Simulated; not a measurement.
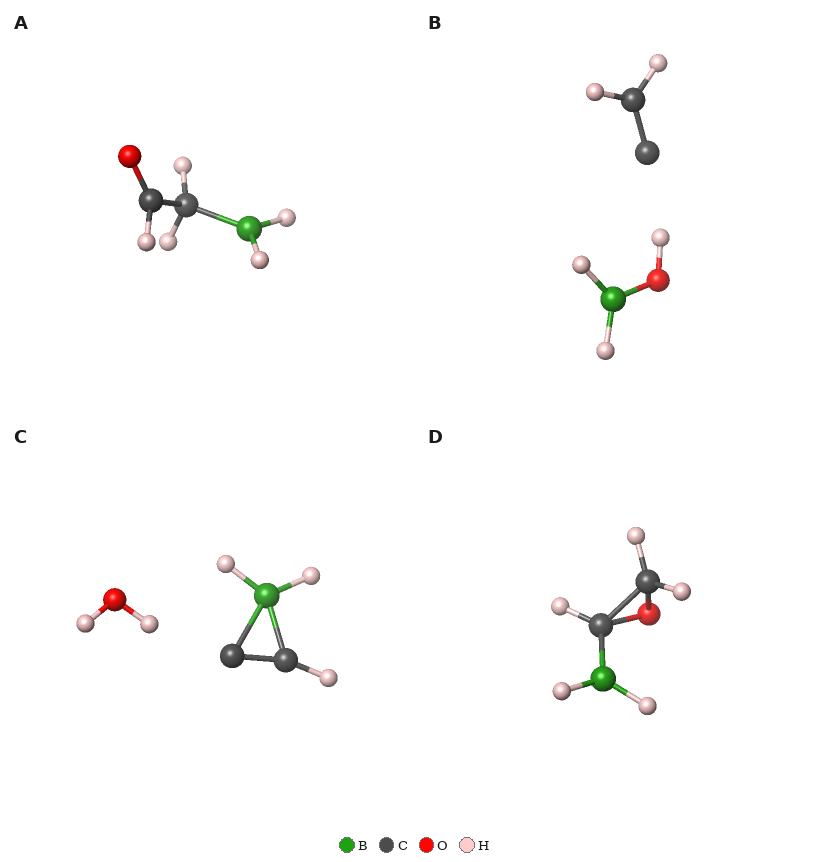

4 stationary structures of one formula. Geometries: PBE0-D4/def2-TZVP. Electronic energies: B3LYP-D4/def2-TZVPP, without zero-point energy. No frequency run is at hand to confirm each as a minimum. Each is one conformer, not always the lowest.

> Which structure is the most stable?

A is lowest; D lies 1.134 eV above it, B lies 2.011 eV above it, C lies 2.622 eV above it.

Run times: 4 timed runs behind this (B3LYP-D4/def2-TZVPP; inputs of 9 atoms) needed 3.3 to 4 s of wall time each, on 2 threads of Intel Xeon Platinum 8259CL. The hosts were shared, and the program was a development build.
